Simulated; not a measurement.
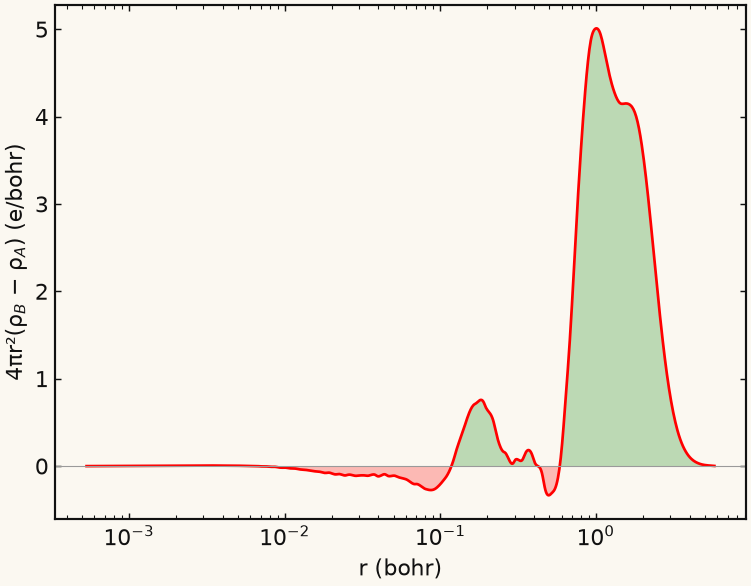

Two charge states of plutonium were computed: Pu²⁺ in [Rn] 5f6 (high spin); Pu¹⁰⁺ in [Xe] 4f14 5d10 6s1 6p5 (high spin). Level of theory: scalar-relativistic Kohn-Sham, BLYP, spin-polarised, spherical densities, finite nucleus. Computed with the in-house radial solver.

The plot shows the radial density of run B less that of run A; on the logarithmic r axis, areas aren't charges.

> Assign A and B and describe the change of the density.

A is Pu¹⁰⁺ in [Xe] 4f14 5d10 6s1 6p5 (high spin); B is Pu²⁺ in [Rn] 5f6 (high spin). B holds 8.0 electrons more than A where the difference is positive (most at r = 1.0 bohr) and hardly less anywhere, a net change of +8. The energy of B less that of A is −675.4 eV.

Timing: of two timed runs behind this, the shorter took 0.3 s of wall time and the longer 0.35 s, on one thread (processor not recorded).
